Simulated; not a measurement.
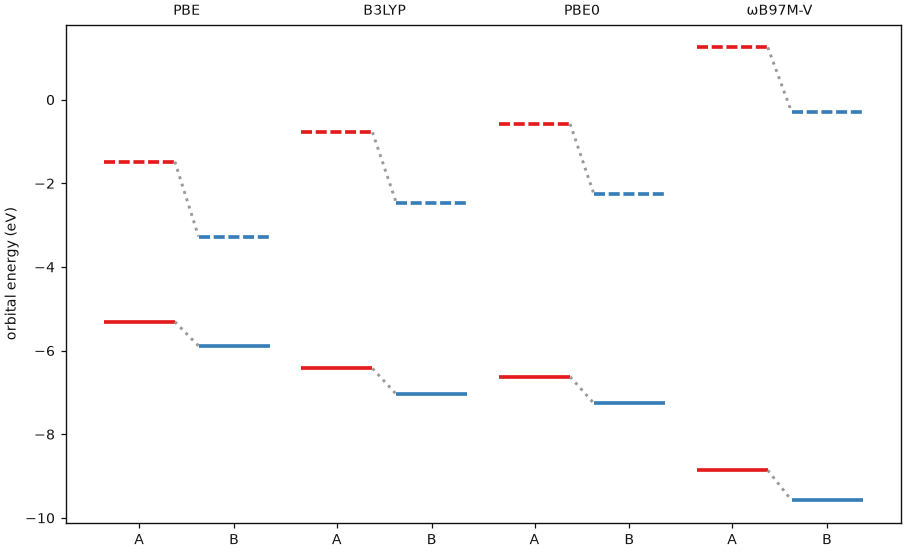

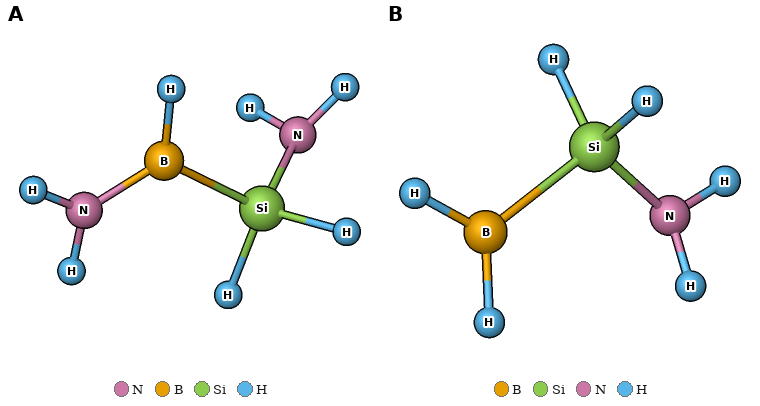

One change: A, BSiN₂H₇ (SMILES NB[SiH2]N), becomes B, BSiNH₆ (SMILES B[SiH2]N). NH₂ on B is replaced by H. HOMO (solid) and LUMO (dashed) computed in def2-TZVPP at PBE0-D4/def2-TZVP geometries, both minima by their frequencies, gas phase. Empty levels above zero depend strongly on the basis.

### What does the change do to HOMO and LUMO?

PBE: the HOMO falls by 0.58 eV, the LUMO falls by 1.79 eV, and the separation goes from 3.83 to 2.62 eV. B3LYP: the HOMO falls by 0.62 eV, the LUMO falls by 1.68 eV, and the separation goes from 5.65 to 4.58 eV. PBE0: the HOMO falls by 0.63 eV, the LUMO falls by 1.67 eV, and the separation goes from 6.05 to 5.01 eV. ωB97M-V: the HOMO falls by 0.72 eV, the LUMO falls by 1.54 eV, and the separation goes from 10.11 to 9.29 eV.

### Do the functionals agree on the effect?

They agree on the direction for both levels; the HOMO shift lies between −0.72 and −0.58 eV and the LUMO shift between −1.79 and −1.54 eV, while the separations themselves differ by up to 6.7 eV between functionals.

Known limits of this run: one conformer of each flexible molecule.
